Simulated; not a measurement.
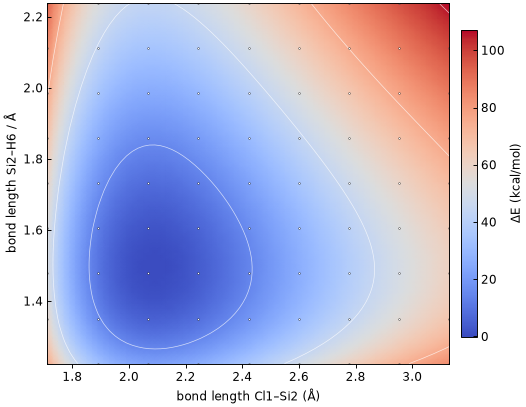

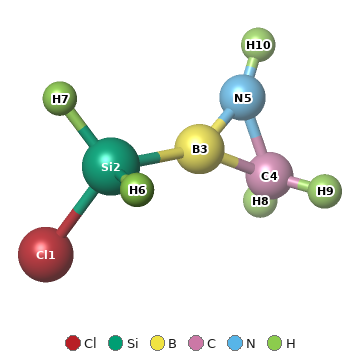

Energy landscape of CH₅BClNSi, SMILES Cl[SiH2]B1CN1. The first coordinate is: bond length Cl1–Si2; the second: bond length Si2–H6. Nothing is relaxed (all other coordinates rigid). The scan uses a 9 × 9 grid. Points are written as (first, second). All energies are given in kcal/mol relative to the relaxed molecule at the same level. The reference is spin-restricted, which grows unreliable where a bond is stretched far. Level of theory: RKS r2SCAN-D4/def2-SVP.

In the figure: a smooth colour map with a few white contour lines, dots at the grid points. Between grid points the surface is interpolated. The second picture is the structure at the lowest point.

Q: Where are the wells?

A: The lowest grid point is at (2.067 Å, 1.478 Å), 0.14 kcal/mol from the relaxed molecule at the same level. It is the only kind of minimum in the scanned range. The highest grid point, (3.131 Å, 2.240 Å), lies 107 kcal/mol above the lowest. Round the minimum the contours are nearly round: the two directions are equally stiff and uncoupled.

Grid values (kcal/mol):

```csv
"bond length Si2–H6 ↓, bond length Cl1–Si2 →",1.712,1.889,2.067,2.244,2.422,2.599,2.776,2.954,3.131
2.240,93,53,44,49,59,72,85,97,107
2.113,85,45,35,39,50,63,75,87,98
1.986,76,35,25,30,40,53,66,77,88
1.859,67,27,16,21,31,44,56,68,79
1.732,60,19,8,12,23,35,48,59,70
1.605,54,13,2,6,16,29,41,53,64
1.478,53,11,0,4,14,26,39,51,61
1.351,58,16,5,9,19,31,44,56,66
1.224,76,34,23,26,36,49,61,73,84
```

Each point was launched as `dft run input.yaml --threads 1 --pin off --max-ram 2560MiB --backend cpu --events-out ev --progress --plain --runs-dir out`. The whole map (81 points run) took 12 min on 1 thread of Arm Neoverse V1 (shared host).
